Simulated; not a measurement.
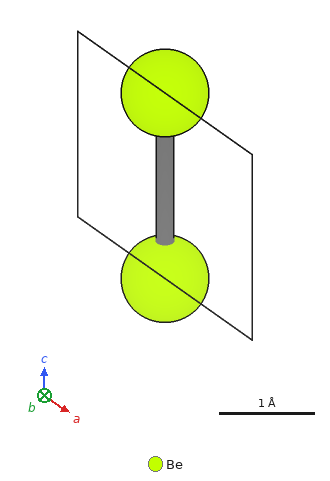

The structure (ball-and-stick view of the cell of the calculation, along the b axis; atoms are numbered from 1 in the order of the input). An atom can appear more than once, as a periodic image. Near neighbours in the periodic cell (some may lie outside the picture): Be has 12 Be at 2.25 to 2.26 Å.

## Run report: Be, single-point calculation

- system: Be (1 atom in the cell)
- method: DFT, PBE, plane waves, PAW, no spin polarisation

The structure was made by a generator, so it may or may not be a known phase. Figures and captions count atoms from 1; the log counts them from 0 in places.

What the program printed
```
Engine: dft, x86_64-unknown-linux-gnu
Pseudopotentials: kind: paw
Pseudopotential: Be, paw, valence charge 2, recommended cutoff 420 eV (normal), Be.paw
Functional definition: PBE
  parameter kappa = 0.804
  parameter beta = 0.06672455060314922
  exchange = pbe_x(kappa = kappa, mu = beta*pi^2/3)
  correlation = pbe_c(beta = beta)
Crystal: 1 atoms, lattice volume = 8.105 Å³
Basis set: ecut = 420 eV, 169 PW (Γ), exchange–correlation on 32×32×32 points (8 copies of the dense FFT grid, shifted against one another)
Bands: 5, of which v1, the nominal top of the filled ones, is band 1 counted from 1 (0 counted from 0)
Symmetry: 16 space group operations
Space group: I4/mmm (ITA 139), of the structure as read, at distance tolerance 2.0e-5 Å
k-points: 2844 of 39304
Non-local potential: Be, projectors of the file, l = 0: 2, l = 1: 2, l = 2: 1
PAW form: soft (Blöchl's): semilocal exchange-correlation on the pseudo side does not see the compensation charge
PAW one-centre angular grid: Be, 110 points (default); XC on 64 Gauss nodes
Initial density: superposition of atomic densities (neutral atoms: chi_scale 0, normalization atom), corrected by the library's trained network
Initial wavefunctions: pseudopotential atomic-orbital guess
Functional: x = pbe(κ = 0.804, μ = 0.2195149727645171), c = pbe(β = 0.06672455060314922)
SCF iter   1: F=—  HF=-92.682244 eV  |F-HF|=—  |Δ(HF+E_count)|=         —  Δρ=1.22e-3  dr2=5.48e-5  ethr=1.77e-3  ⟨swp⟩=4.9  Hψ=133402  notcnv=0
preconditioner: auto → none  [metal: Δε(μ)=0.024 eV  Ē_g=18.242 eV  σ=0.100 eV  W_gap=0.06  n_scr=0 (ndim 8)  ℏωp=18.4 eV  f_vac=0.000  D(μ)=0.12/eV (n_scr^D=0)]
SCF iter   2: F=—  HF=-92.682261 eV  |F-HF|=—  |Δ(HF+E_count)|=   1.68e-5  Δρ=6.31e-4  dr2=1.46e-5  ethr=2.74e-6  ⟨swp⟩=1.5  Hψ=38331  notcnv=0
iter 3 did not close the SCF: its close was put off for the readings that it lacked (scf_convergence_deferred on its scf_iter line)
SCF iter   3: F=-92.682248 eV  HF=-92.682248 eV  |F-HF|=3.11e-9  |Δ(HF+E_count)|=   1.22e-5  Δρ=6.94e-6  dr2=2.20e-9  ethr=7.30e-7  ⟨swp⟩=1.0  Hψ=14404  notcnv=0
iter 4 did not close the SCF: its close was put off for the readings that it lacked (scf_convergence_deferred on its scf_iter line)
SCF iter   4: F=-92.682248 eV  HF=-92.682248 eV  |F-HF|=3.34e-11  |Δ(HF+E_count)|=   1.63e-8  Δρ=1.11e-6  dr2=3.08e-11  ethr=1.10e-10  ⟨swp⟩=2.0  Hψ=17537  notcnv=0
iter 5 did not close the SCF: its close was put off for the readings that it lacked (scf_convergence_deferred on its scf_iter line)
SCF iter   5: F=-92.682248 eV  HF=-92.682248 eV  |F-HF|=4.12e-13  |Δ(HF+E_count)|=  3.51e-11  Δρ=1.19e-7  dr2=2.69e-13  ethr=1.54e-12  ⟨swp⟩=2.0  Hψ=17271  notcnv=0
SCF iter   6: F=-92.682248 eV  HF=-92.682248 eV  |F-HF|=7.11e-14  |Δ(HF+E_count)|=  4.26e-13  Δρ=2.02e-8  dr2=1.05e-14  ethr=1.00e-12  ⟨swp⟩=1.0  Hψ=34312  notcnv=0
SCF 1 converged in 6 iterations: F = -92.682248 eV  dr2 = 1.05e-14
  greatest PAW one-centre occupation: 0.346 electrons in one spin orbital (limit 2), on the Be atom at site 0 (counted from 0), in its partial waves of l = 0
```

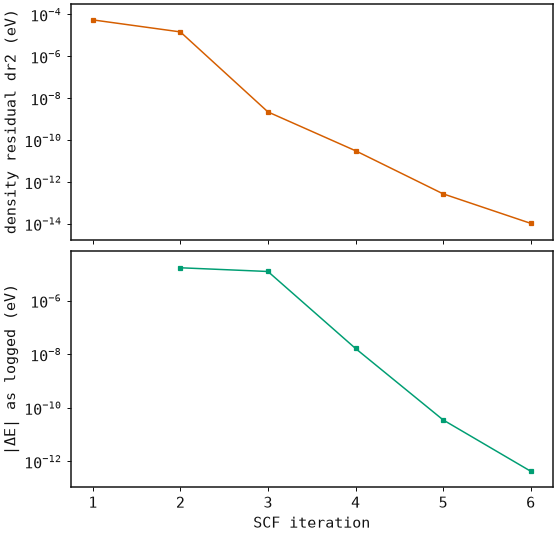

Convergence of the self-consistent field: density residual dr2 and size of the energy change against the SCF iteration. The residual falls at every step.

```
SCF converged after 6 iterations
Free energy (F): -92.682248 eV
Harris-Foulkes:  -92.682248 eV  (|F-HF|=7.11e-14)
Internal energy: -92.678054 eV  (E = F + TS)
E sigma→0 (E₀):  -92.680151 eV
Entropy (-TS):   -0.004195 eV (-4.195 meV/atom)
Fermi energy:    8.334468 eV
--- Per-component energies (eV) ---
  E_band       = 5.906288
  E_kinetic    = 20.851380
  E_local      = 2.772995  (includes V_loc(G=0)·N_el)
  E_nonlocal   = 4.289734
  E_hartree    = 0.021046
  E_xc         = -19.667391
  E_vxc        = -20.657158  (∫ρ·V_xc dr)
  E_paw        = -59.536587  (= ΣΔE_a)
  E_vpaw       = -1.392755  (= ΣTr[D̂ρ^β])
  E_aug_tail   = -0.000001  (compensation charges beyond the density's cutoff)
  E_ewald      = -41.409230
  E_smearing   = -0.004195  (= −TS)
  E_closure    = 0.000000  (closes the sum)
  Σ components = -92.682248   (vs F -92.682248, Δ=0.00e0)
--- Forces (eV/Å), atoms counted from 1 ---
  atom   1  Be    -0.00000000     0.00000000    -0.00000000
  max |Σ_I F_I| component: 4.62e-32 eV/Å
--- Stress (GPa, compression-positive) ---
       -3.202220      -0.000000       0.000000
       -0.000000      -3.202220       0.000000
        0.000000       0.000000      -3.122239
  P = ⅓ Tr σ = -3.1756 GPa (-31.756 kbar)
--- Band table (eV; the first three rows and the last of 2844) ---
  k-point 0: bands = ["-3.3186", "27.3731", "27.3739", "27.3739", "36.9456"]
  k-point 1: bands = ["-3.2808", "27.1607", "27.1619", "27.3723", "36.0633"]
  k-point 2: bands = ["-3.1674", "26.5901", "26.5922", "27.3651", "34.6413"]
  k-point 2843: bands = ["5.7859", "12.1266", "17.6967", "17.6967", "23.2987"]
```

This output came from the following input.

The input
```yaml
crystal:
  lattice:
    - [-1.1276108304, 1.1276108304, 1.5936548407]
    - [1.1276108304, -1.1276108304, 1.5936548407]
    - [1.1276108304, 1.1276108304, -1.5936548407]
  atoms:
    - { symbol: Be, position: [0.5, 0.5, 0.0] }
basis:
  ecutwfc: 420
kpoints:
  mp_grid: { grid: [34, 34, 34] }
hamiltonian:
  xc: pbe
scf:
  occupations: { method: fermi_dirac, width: 0.1 }
output:
  forces: true
  eigenvalues: true
  stress: true
```

Run as:
```bash
dft run input.yaml --threads 1 --pin off --max-ram 2560MiB --backend cpu --events-out ev --progress --plain --runs-dir out
```

Summary

| quantity | value |
| --- | --- |
| outcome | converged |
| space group (tolerance 0.01 Å) | Fm-3m (225) |
| electrons treated | 2 |
| free energy | −92.6822 eV |
| Fermi energy | 8.334 eV |
| gap on the k-point mesh | none (metallic) |
| pressure | −3.18 GPa |
| largest force (length of the vector) | under 0.001 eV/Å |
| hardware | 1 thread of Intel Xeon (Granite Rapids), 64 GiB of memory available, shared host |
| wall time | 5 s |
| peak memory | 0.55 GiB |

Notes

Settings chosen away from the usual ones: scf.occupations.method set to fermi_dirac (from gaussian).
